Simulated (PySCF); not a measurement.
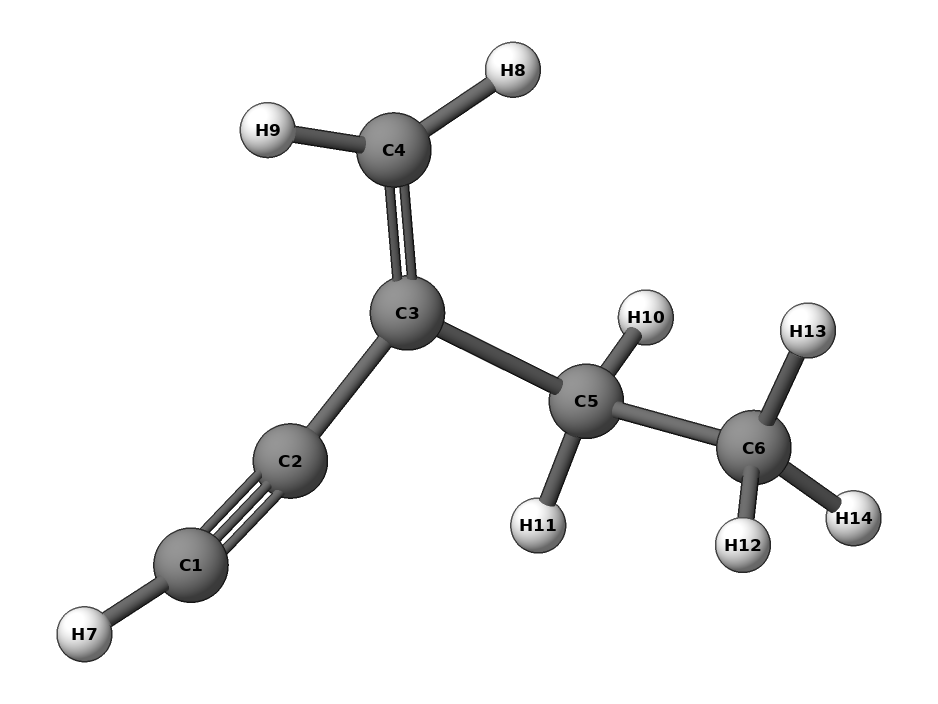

The questions are on isotropic NMR shieldings of the C atoms. Geometry: a frame of a GFN2-xTB molecular-dynamics simulation, not a minimum. Properties computed with GIAO PBE0/pcSseg-1 NMR shielding, non-relativistic, gas phase (PySCF 2.14.0).

### Which C atom is the most shielded (lowest chemical shift)?

C6 (168.2 ppm).

### Which C atom is the least shielded (highest chemical shift)?

C3 (38.6 ppm).

### How wide is the range of C shifts?

129.6 ppm.

Give the isotropic NMR shieldings of the C atoms atom by atom.

```
atom  σ (ppm)
  C1     87.2
  C2     90.7
  C3     38.6
  C4     58.2
  C5    145.9
  C6    168.2
```

Timing: the PBE0/pcSseg-1 NMR shielding run behind this (14 atoms in its input) took 32 s of wall time on one thread (processor not recorded).
